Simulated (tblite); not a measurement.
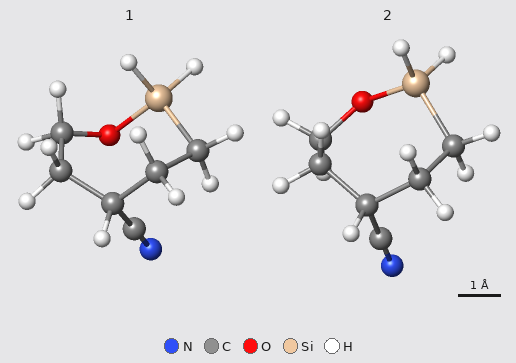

Two geometries of C₆H₁₁NOSi, drawn at one scale. One is the start of a relaxation, the other its converged end. Style: ball-and-stick. Shown at a tilt.

Method: GFN2-xTB geometry optimisation, gas phase (tblite). 

**Which one is relaxed?**

Structure 2 is the relaxed one. After 114 geometry steps the energy has fallen by 114.5 kJ/mol. The largest move after the best rigid fit is that of an H atom, 1.34 Å. By element the largest moves are H 1.34 Å, O 0.86 Å, N 0.62 Å, Si 0.44 Å, C 0.40 Å. Among the contacts that change: O–Si 1.720 → 1.616 Å, C–C 1.503 → 1.544 Å, C–C 1.491 → 1.528 Å, C–Si 1.874 → 1.905 Å. Bond angles that change, for instance: C–O–Si 107.0° → 132.1°, O–Si–H 112.7° → 100.0°, Si–C–C 105.1° → 113.9°. Among other motions, torsion angles change about C–O by about 85°, C–C by about 75°, O–Si by about 50°.

Time and hardware: the GFN2-xTB geometry optimisation behind this (20 atoms in its input) took 7.1 s of wall time on one thread of Intel Xeon at 2.5 GHz, with a peak memory of 0.18 GiB. The host was shared with other jobs.
